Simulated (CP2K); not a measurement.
# GeNH3Cl (SMILES [NH2][GeH][Cl]): UB3LYP/6-31G(d) (spherical functions)

What is the vertical doublet–quartet gap of GeNH3Cl at UB3LYP/6-31G* (spherical functions)? 

The calculation is run with CP2K 2026.2.

8 further runs of the same task are left out: 3 that didn't finish, 5 set aside as unsound or not needed. Runs told in other sessions of the task aren't counted.

### Step 1. The structure to begin with

GeNH3Cl has 6 atoms, charge 0, and is taken as a doublet. SMILES: `[NH2][GeH][Cl]`. The shape is that of a PBE0-D4/def2-TZVP optimisation. This is one conformer, not always the lowest.

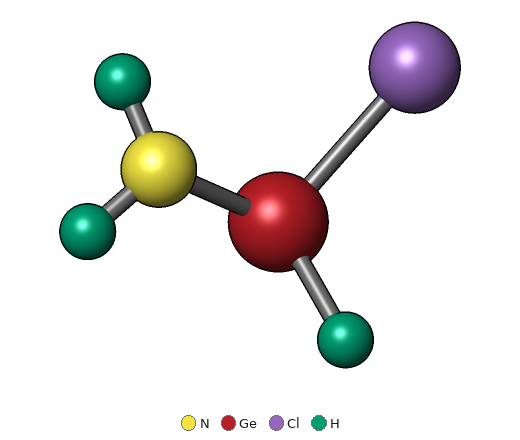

The structure, seen from a chosen angle (nitrogen yellow, germanium red, chlorine purple, hydrogen teal).

### Step 2. A single-point energy at UB3LYP/6-31G(d) (spherical functions)

Input file gas.inp:

```
&GLOBAL
  PROJECT gas
  RUN_TYPE ENERGY
  PRINT_LEVEL MEDIUM
&END GLOBAL

&FORCE_EVAL
  METHOD Quickstep
  &DFT
    BASIS_SET_FILE_NAME ./6_31gs.basis
    POTENTIAL_FILE_NAME POTENTIAL
    MULTIPLICITY 2
    UNRESTRICTED_KOHN_SHAM T
    &QS
      METHOD GAPW
      EPS_DEFAULT 1.0E-10
    &END QS
    &MGRID
      CUTOFF 280
      REL_CUTOFF 50
      NGRIDS 4
    &END MGRID
    &POISSON
      PERIODIC NONE
      POISSON_SOLVER MULTIPOLE
    &END POISSON
    &SCF
      SCF_GUESS ATOMIC
      EPS_SCF 1.0E-07
      MAX_SCF 60
      ADDED_MOS 3
      &DIAGONALIZATION
        ALGORITHM STANDARD
      &END DIAGONALIZATION
      &MIXING
        METHOD DIRECT_P_MIXING
        ALPHA 0.4
      &END MIXING
    &END SCF
    &XC
      &XC_FUNCTIONAL
        &HYB_GGA_XC_B3LYP
        &END HYB_GGA_XC_B3LYP
      &END XC_FUNCTIONAL
      &HF
        FRACTION 0.2
        &SCREENING
          EPS_SCHWARZ 1.0E-10
        &END SCREENING
        &MEMORY
          MAX_MEMORY 1050
        &END MEMORY
      &END HF
    &END XC
    &PRINT
      &MOMENTS
        PERIODIC F
        REFERENCE COM
        MAX_MOMENT 1
      &END MOMENTS
      &MO ON
        ENERGIES T
        OCCUPATION_NUMBERS T
        NDIGITS 6
        &EACH
          QS_SCF 0
        &END EACH
        ADD_LAST NUMERIC
      &END MO
      &LOWDIN ON
      &END LOWDIN
      &HIRSHFELD OFF
      &END HIRSHFELD
    &END PRINT
  &END DFT
  &SUBSYS
    &CELL
      ABC 9.2 10.1 9.7
      PERIODIC NONE
    &END CELL
    &COORD
      UNIT bohr
      N     -0.8433848     0.6007439    -1.4896711
      Ge     0.1424853    -0.2853486     1.7160603
      Cl     2.3489296    -3.6980051     1.1778663
      H     -1.8604354     2.2132472    -1.6278101
      H     -1.6793996    -0.7829135    -2.5080445
      H      1.9713623     1.8313336     2.6442938
    &END COORD
    &TOPOLOGY
      &CENTER_COORDINATES
      &END CENTER_COORDINATES
    &END TOPOLOGY
    &KIND N
      BASIS_SET 6-31Gs
      POTENTIAL ALL
      LEBEDEV_GRID 194
      RADIAL_GRID 100
    &END KIND
    &KIND Ge
      BASIS_SET 6-31Gs
      POTENTIAL ALL
      LEBEDEV_GRID 194
      RADIAL_GRID 100
    &END KIND
    &KIND Cl
      BASIS_SET 6-31Gs
      POTENTIAL ALL
      LEBEDEV_GRID 194
      RADIAL_GRID 100
    &END KIND
    &KIND H
      BASIS_SET 6-31Gs
      POTENTIAL ALL
      LEBEDEV_GRID 194
      RADIAL_GRID 100
    &END KIND
  &END SUBSYS
&END FORCE_EVAL
```

Launch:

```bash
$ OMP_NUM_THREADS=1 cp2k.psmp gas.inp > gas.out
```

The program printed:

```text
CP2K| version string:                                       CP2K version 2026.2
[...]
 GLOBAL| Method name                                                        CP2K
[...]
 GLOBAL| Run type                                                         ENERGY
[...]
 DFT| Spin unrestricted (spin-polarized) Kohn-Sham calculation               UKS
 DFT| Multiplicity                                                             2
[...]
 DFT| Charge                                                                   0
[...]
 FUNCTIONAL| HYB_GGA_XC_B3LYP:
[...]
 QS| Method:                                                                GAPW
[...]
 QS| Density cutoff [a.u.]:                                                140.0
[...]
 QS| Relative density cutoff [a.u.]:                                        25.0
[...]
                             - Atoms:                                          6
[...]
                             - Spherical basis functions:                     70
[...]
 Number of electrons:                                                         30
[...]
     1 P_Mix/Diag. 0.40E+00    7.5     0.34463942     -2593.8501195831 -2.59E+03
[...]
    17 DIIS/Diag.  0.17E-06    2.1     0.00000008     -2593.5253928232 -5.91E-12
  *** SCF run converged in    17 steps ***
[...]
  Overlap energy of the core charge distribution:               0.00000490594757
  Self energy of the core charge distribution:               -785.80873386178223
  Core Hamiltonian energy:                                  -1975.04296569409553
  Hartree energy:                                             186.85259055581366
  Exchange-correlation energy:                                -17.17831825540255
  Hartree-Fock Exchange energy:                               -22.52382943368953
[...]
  Ideal and single determinant S**2 :                    0.750000       0.753515
[...]
                     Mulliken Population Analysis
 #  Atom  Element  Kind  Atomic population (alpha,beta) Net charge  Spin moment
       1     N        1         3.986469     3.745401    -0.731869     0.241068
       2     Ge       2        16.167622    15.609323     0.223055     0.558299
       3     Cl       3         8.644951     8.566077    -0.211027     0.078874
       4     H        4         0.326682     0.335873     0.337445    -0.009191
       5     H        4         0.322561     0.332793     0.344646    -0.010232
       6     H        4         0.551716     0.410534     0.037750     0.141181
 # Total charge and spin       30.000000    29.000000    -0.000000     1.000000
[...]
  Dipole moment [Debye]
    X= -0.2422615E+01 Y=  0.2097786E+01 Z= -0.6981631E+00  Total=      3.2798176
 ENERGY| Total FORCE_EVAL ( QS ) energy [hartree]          -2593.525392823219136
[...]
```

Run time: 42 s. Hardware: 1 thread of Arm Neoverse V2, shared host; peak memory 0.68 GiB.

### Step 3. The quartet at the same level

Input file calc.inp:

```
&FORCE_EVAL
  METHOD Quickstep
  &DFT
    BASIS_SET_FILE_NAME ./6_31gs.basis
    POTENTIAL_FILE_NAME POTENTIAL
    MULTIPLICITY 4
    LSD T
    &QS
      METHOD GAPW
      EPS_DEFAULT 1.0E-10
    &END QS
    &MGRID
      CUTOFF 280
      REL_CUTOFF 50
      NGRIDS 4
    &END MGRID
    # isolated system
    &POISSON
      PERIODIC NONE
      POISSON_SOLVER MULTIPOLE
    &END POISSON
    &SCF
      SCF_GUESS ATOMIC
      EPS_SCF 1.0E-05
      MAX_SCF 40
      &OT
        MINIMIZER CG
        PRECONDITIONER FULL_ALL
      &END OT
      &OUTER_SCF
        EPS_SCF 1.0E-05
        MAX_SCF 5
      &END OUTER_SCF
    &END SCF
    &XC
      &XC_FUNCTIONAL
        &HYB_GGA_XC_B3LYP
        &END HYB_GGA_XC_B3LYP
      &END XC_FUNCTIONAL
      &HF
        FRACTION 0.2
        &SCREENING
          EPS_SCHWARZ 1.0E-10
        &END SCREENING
        &MEMORY
          MAX_MEMORY 1050
        &END MEMORY
      &END HF
    &END XC
    &PRINT
      &MOMENTS
        PERIODIC F
        REFERENCE COM
        MAX_MOMENT 1
      &END MOMENTS
      &MO_CUBES
        NLUMO 2
        NHOMO -1
        WRITE_CUBE F
      &END MO_CUBES
      &LOWDIN ON
      &END LOWDIN
      &HIRSHFELD OFF
      &END HIRSHFELD
    &END PRINT
  &END DFT
  # structure
  &SUBSYS
    &CELL
      ABC 9.2 10.1 9.7
      PERIODIC NONE
    &END CELL
    &COORD
      N     -0.446300     0.317900    -0.788300
      Ge     0.075400    -0.151000     0.908100
      Cl     1.243000    -1.956900     0.623300
      H     -0.984500     1.171200    -0.861400
      H     -0.888700    -0.414300    -1.327200
      H      1.043200     0.969100     1.399300
    &END COORD
    &TOPOLOGY
      &CENTER_COORDINATES
      &END CENTER_COORDINATES
    &END TOPOLOGY
    &KIND N
      BASIS_SET 6-31Gs
      POTENTIAL ALL
      LEBEDEV_GRID 194
      RADIAL_GRID 100
    &END KIND
    &KIND Ge
      BASIS_SET 6-31Gs
      POTENTIAL ALL
      LEBEDEV_GRID 194
      RADIAL_GRID 100
    &END KIND
    &KIND Cl
      BASIS_SET 6-31Gs
      POTENTIAL ALL
      LEBEDEV_GRID 194
      RADIAL_GRID 100
    &END KIND
    &KIND H
      BASIS_SET 6-31Gs
      POTENTIAL ALL
      LEBEDEV_GRID 194
      RADIAL_GRID 100
    &END KIND
  &END SUBSYS
&END FORCE_EVAL

&GLOBAL
  PROJECT calc
  RUN_TYPE ENERGY
  PRINT_LEVEL MEDIUM
&END GLOBAL
```

Launch:

```bash
$ OMP_NUM_THREADS=1 cp2k.psmp -i calc.inp -o calc.out
```

The program printed:

```text
CP2K| version string:                                       CP2K version 2026.2
[...]
 GLOBAL| Method name                                                        CP2K
[...]
 GLOBAL| Run type                                                         ENERGY
[...]
 DFT| Spin unrestricted (spin-polarized) Kohn-Sham calculation               UKS
 DFT| Multiplicity                                                             4
[...]
 DFT| Charge                                                                   0
[...]
 FUNCTIONAL| HYB_GGA_XC_B3LYP:
[...]
 QS| Method:                                                                GAPW
[...]
 QS| Density cutoff [a.u.]:                                                140.0
[...]
 QS| Relative density cutoff [a.u.]:                                        25.0
[...]
                             - Atoms:                                          6
[...]
                             - Spherical basis functions:                     70
[...]
 Number of electrons:                                                         31
[...]
     1 OT CG       0.15E+00    7.9     0.30168674     -2505.2440258109 -2.51E+03
[...]
    25 OT CG       0.30E+00    2.3     0.00000693     -2593.2884599538 -1.14E-07
  *** SCF run converged in    25 steps ***
[...]
  Overlap energy of the core charge distribution:               0.00000490594734
  Self energy of the core charge distribution:               -785.80873386178223
  Core Hamiltonian energy:                                  -1974.93895594207356
  Hartree energy:                                             186.88583102841667
  Exchange-correlation energy:                                -17.13093697198473
  Hartree-Fock Exchange energy:                               -22.50923231502538
[...]
                     Mulliken Population Analysis
 #  Atom  Element  Kind  Atomic population (alpha,beta) Net charge  Spin moment
       1     N        1         4.129557     3.327914    -0.457471     0.801643
       2     Ge       2        17.008309    15.375151    -0.383461     1.633158
       3     Cl       3         8.714755     8.278944     0.006302     0.435811
       4     H        4         0.290438     0.310835     0.398728    -0.020397
       5     H        4         0.338209     0.316326     0.345465     0.021882
       6     H        4         0.518733     0.390830     0.090437     0.127903
 # Total charge and spin       31.000000    28.000000    -0.000000     3.000000
[...]
  Dipole moment [Debye]
    X= -0.1564018E+01 Y=  0.8831457E+00 Z= -0.3738287E+01  Total=      4.1473958
[...]
 HOMO - LUMO gap [eV] :    1.643825
 ENERGY| Total FORCE_EVAL ( QS ) energy [hartree]          -2593.288459953766505
[...]
```

Run time: 3.9 min. Hardware: 1 thread of Arm Neoverse V2, shared host; peak memory 0.67 GiB.

### Step 4. What came out

Level: UB3LYP/6-31G* (spherical functions).

```
                                        quantity           value
                           doublet: total energy  -2593.52539 Eh
                          doublet: dipole moment          3.28 D
     doublet: HOMO energy (highest over α and β)        -5.67 eV
      doublet: LUMO energy (lowest over α and β)        -3.13 eV
                                   doublet: ⟨S²⟩           0.754
                           quartet: total energy  -2593.28846 Eh
                          quartet: dipole moment          4.15 D
     quartet: HOMO energy (highest over α and β)        -1.56 eV
                                   quartet: ⟨S²⟩           3.756
vertical energy of the quartet above the doublet        6.447 eV
```

What this shows: At this shape the quartet lies 6.45 eV (622 kJ/mol) above the doublet.
